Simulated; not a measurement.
A series of calculations on BH4SF

## 1. Relaxation

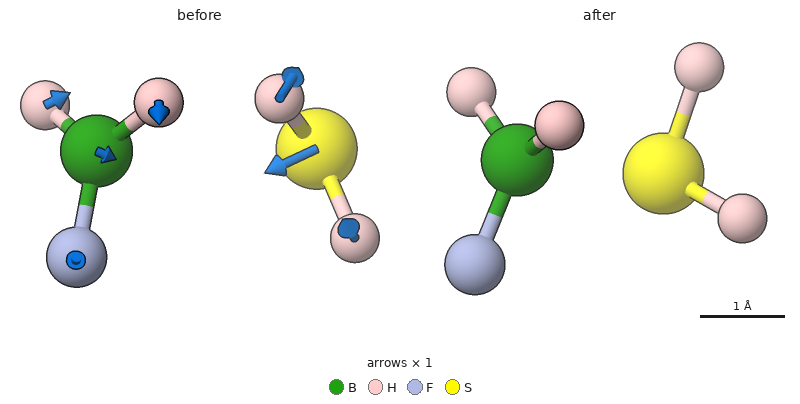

The structure of BH₄SF before (left) and after (right) a relaxation, at one scale. The blue arrows give the displacements, at their true length.

A ball-and-stick model, seen at a tilt.

The run was meant to prepare an end point of a later path (reaction) calculation, from a guessed geometry; whether the relaxed structure still is that end point isn't judged here.

All numbers below come from RKS LDA/def2-SVP. Settings: no spin polarisation; force threshold 0.03 eV/Å; at most 50 steps.

### Describe what moved and what it gained.

After 16 geometry steps the energy has fallen by 0.340 eV. The largest force component goes from 0.59 to 0.024 eV/Å. The largest move after the best rigid fit is that of an H atom, 0.78 Å. Largest moves by element: H 0.78 Å, S 0.76 Å, F 0.30 Å, B 0.28 Å. Some distances before and after: B–S 3.080 → 2.156 Å, B–F 1.316 → 1.351 Å, H–S 1.389 → 1.365 Å, B–H 1.207 → 1.231 Å. Among the angles between lasting bonds that change: H–B–H 123.8° → 118.5°.

## 2. Relaxation

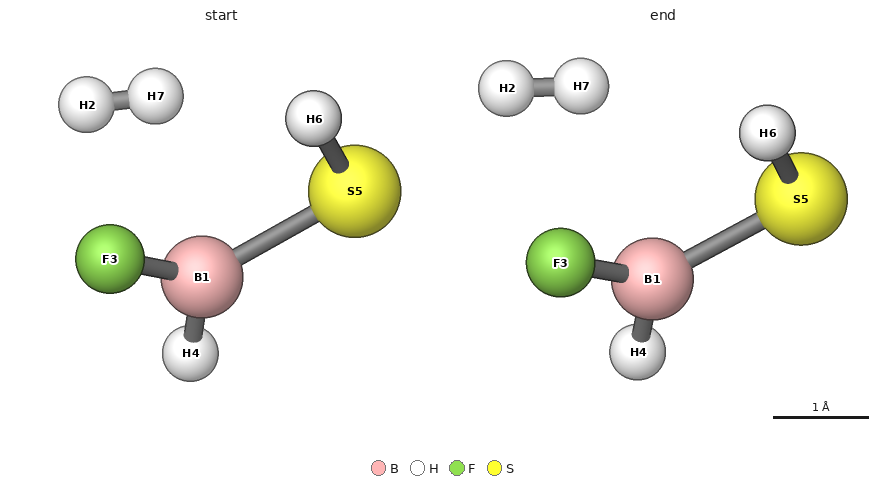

The structure of BH₄SF before (left) and after (right) a relaxation, at one scale.

A ball-and-stick model, seen from a free direction.

The run was meant to prepare an end point of a later path (reaction) calculation, from a guessed geometry; whether the relaxed structure still is that end point isn't judged here.

Theory: RKS LDA/def2-SVP.

The input:
```yaml
crystal:
  periodic: [false, false, false]
  atoms:
    - { symbol: B, position_ang: [0.011536, 0.626474, -0.141513] }
    - { symbol: H, position_ang: [-0.00547, -0.53215, 1.952669] }
    - { symbol: F, position_ang: [1.18048, 0.024437, -0.147797] }
    - { symbol: H, position_ang: [-0.963159, 0.101588, -0.643778] }
    - { symbol: S, position_ang: [-0.172989, 2.325255, 0.569711] }
    - { symbol: H, position_ang: [1.114384, 2.370239, 1.029013] }
    - { symbol: H, position_ang: [-0.261983, 0.149357, 1.999794] }
basis:
  gaussian: { orbitals: def2-SVP }
hamiltonian:
  xc: lda
relax:
  f_tol: 0.03
  max_steps: 50
output:
  orbitals: {}
```

Launched with:
```bash
dft run input.yaml --threads 1 --pin off --max-ram 2048MiB --backend cpu --events-out ev --progress --plain --runs-dir out
```

Q: Describe what moved and what it gained.

A: The largest move after the best rigid fit is that of H2, 0.36 Å. Largest moves by element: H 0.36 Å, F 0.13 Å, S 0.12 Å, B 0.12 Å. Some distances before and after: B1–S5 1.851 → 1.787 Å, H2–H7 0.730 → 0.784 Å, B1–F3 1.315 → 1.320 Å. After 5 accepted moves (6 points after the start) the energy has fallen by 0.153 eV. The largest force component goes from 2 to 0.023 eV/Å. The line search rejected the trial step at point 5 of the run, counted from 0.

Limits of the set-up: the start holds two separate molecules, 2.2 Å apart at their closest, whose relative position is a soft coordinate and is computed without a dispersion correction.

## 3. Path

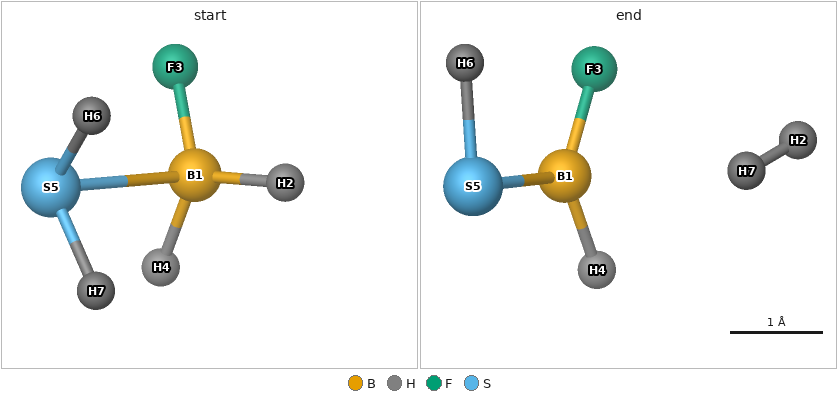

The two relaxed end points of a path for BH4SF. The picture is a ball-and-stick view, seen from a free direction.

All numbers below come from an electronic-structure code, RKS LDA/def2-SVP.

Run with 5 movable images; climbing image; force threshold 0.03 eV/Å; iteration limit 60.

Start:
```xyz
7

B     0.1221   -0.0046    0.0818
H     0.2608   -0.6790    1.1017
F     1.1578    0.0068   -0.7862
H    -1.0097    0.1112   -0.3973
S     0.1124    1.9835    0.9158
H     1.1070    1.9443    1.8569
H    -0.8476    1.7031    1.8455
```

End:
```xyz
7

B     0.1230    0.8041   -0.1898
H    -0.4696   -0.8311    2.0383
F     1.1758    0.0073   -0.1767
H    -0.8950    0.4630   -0.7660
S     0.1715    2.4122    0.5879
H     1.4481    2.2784    1.0609
H    -0.6509   -0.0688    2.0635
```

Question: What barrier does the band find between them, and by what path?

Answer: The highest point, image 3, lies 0.32 eV above the start and 0.69 eV above the end; the end is at −0.37 eV relative to the start. Breaking: B1–H2 (1.23 → 1.31 at the top → 2.83 Å), S5–H7 (1.37 → 1.59 at the top → 3.00 Å). Forming: H2–H7 (2.73 → 1.18 at the top → 0.78 Å). The band converged in 11 iterations. The largest component of the band force went from 4.4 to 0.017 eV/Å. The climbing image converged on the top of the path. Its vibrational analysis gives one imaginary mode (510i cm⁻¹), as a transition state must have.

Energies of the converged images:

```
image  path (Å)  E (eV)
    0      0.00   0.000
    1      0.62   0.026
    2      1.24   0.162
    3      1.86   0.320
    4      2.47  -0.023
    5      3.09  -0.303
    6      3.70  -0.374
```

The geometry at the top of the path:

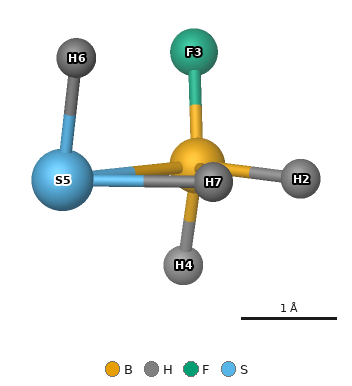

Cost: 53 s on 1 thread of Arm Neoverse V1, on a shared host, peak memory 0.11 GiB.
